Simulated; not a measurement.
# The crystal structure of TiSi

TiSi in the orthorhombic space group Pmma, a = 8.956 Å, b = 2.722 Å and c = 4.626 Å. The picture shows the structure after relaxing cell and atoms with PBEsol.

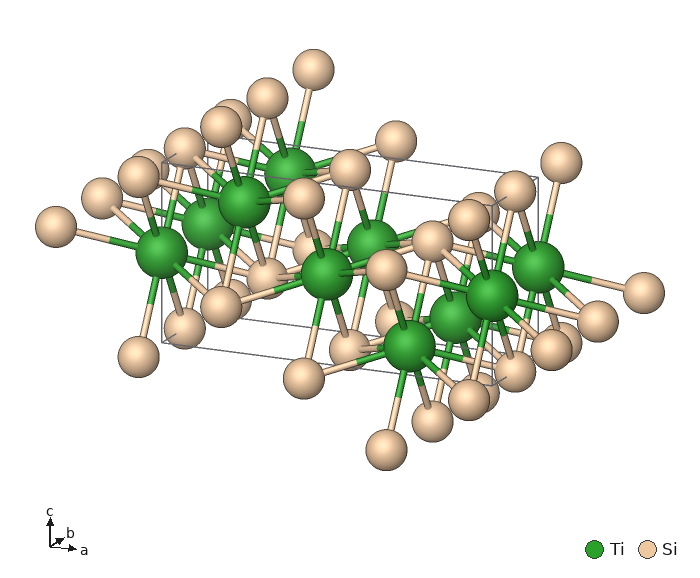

The frame is the conventional cell. Atoms beyond the cell are drawn where they complete the neighbours of those inside.

Each Ti has eight Si neighbours, 2.68–2.73 Å away. Each Si is bound to eight Ti. Taken together, the bonds run through the whole crystal in three dimensions.

The conventional cell holds 4 formula units in 112.8 Å³, which makes a density of 4.47 g/cm³. This arrangement was built for the calculation; it isn't taken from a measured crystal.

Measured cost: 62 s on 4 threads of Arm Neoverse V2, shared host (cell relaxation, PBEsol, TiSi, 8 atoms, k-mesh 10×8×4, cutoff 420 eV).
